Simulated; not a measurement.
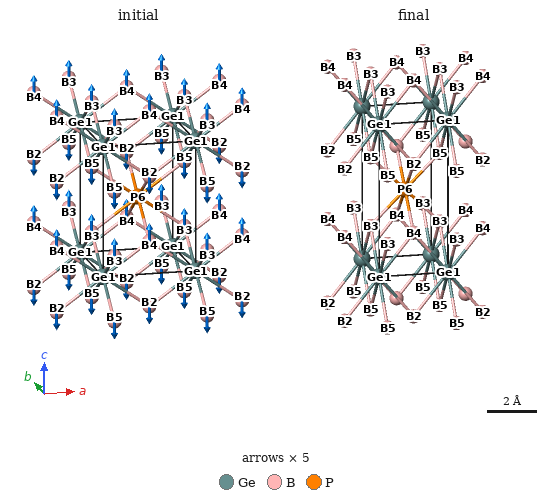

The structure of a crystal of GeB4P (a generated structure, set up in P4/mmm) (coarse preliminary run) before (left) and after (right) a relaxation, at one scale. The blue arrows give the displacements (the part carried along by the change of the cell is left out), 5 times their true length.

A ball-and-stick model of the cell of the calculation, seen slightly off an axis.

Computed with DFT PBE, scalar-relativistic, plane waves, PAW. (plane-wave cutoff 420 eV; k-point mesh 4 × 4 × 4; occupations gaussian; smearing width 0.1 eV; no spin polarisation; cell and atoms relaxed; force threshold 0.04 eV/Å; at most 70 steps)

Question: Describe what moved and what it gained.

Answer: The largest moves relative to the cell, 0.16 Å, are those of B2, B3, B4 and B5. B3 goes along +c. P and Ge stay in place. Cell: a = b 3.963 → 2.949 Å (−25.6 %), c 5.589 → 6.549 Å (+17.2 %). Volume −35.1 %. Some distances before and after: P6–P6 3.963 → 2.949 Å, B2–B5 2.802 → 2.085 Å, B2–P6 2.422 → 2.086 Å, Ge1–B2 2.428 → 2.326 Å. Among the angles between lasting bonds that change: Ge1–B3–Ge1 109.4° → 78.7°. The space group stays P4/mmm (No. 123). After 12 accepted moves (15 points after the start) the energy has fallen by 4.556 eV per cell of the calculation. The largest force component goes from 0.27 to 0.006 eV/Å. The pressure goes from −19.44 to 0.01 GPa. The line search rejected the trial step at point 10 of the run, counted from 0. At 2 points the geometry stayed and the basis and grid were re-selected for the new cell (energy shift of 12.0 meV per cell of the calculation at most each time). The run took 45 s on 1 thread of Arm Neoverse V1 (shared host), peak memory 0.35 GiB.

Limits of the set-up: the k-point mesh may be coarse for a cell with partly filled bands.
